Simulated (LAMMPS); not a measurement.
# Quenching a melt: 50SiO₂–20Al₂O₃–15Li₂O–15ZnO (mol %) glass

65 atoms are held at 4000 K as a melt and then, over the shaded 185 ps, cooled to 300 K at 20 K/ps at fixed volume, with the pair potential of Pedone and co-workers (2006) in LAMMPS; after 10 ps more at zero pressure the cell has 2.97 g/cm³. Dots are single snapshots, and so few atoms make the temperature jump about.

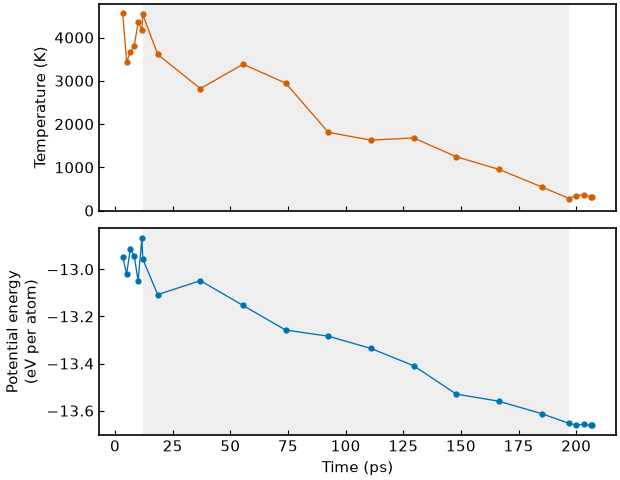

From the melt to the end the potential energy falls by 0.70 eV per atom. Atoms that swing about fixed places lose 3/2 k_B of it for each kelvin, 0.47 eV from the mean 3996 K of the melt to 328 K; the other 0.23 eV goes with the change of structure, and with the wider swings of a melt. 20 K/ps is 2 × 10¹³ K/s, many orders of magnitude faster than glass is made in practice.

Unless a measurement is named, the values are calculated.

Measured cost: 35 s on 1 thread of Arm Neoverse V1, shared host (LAMMPS, preparing the cell, Li6Al8Zn3Si10O38, 65 atoms).
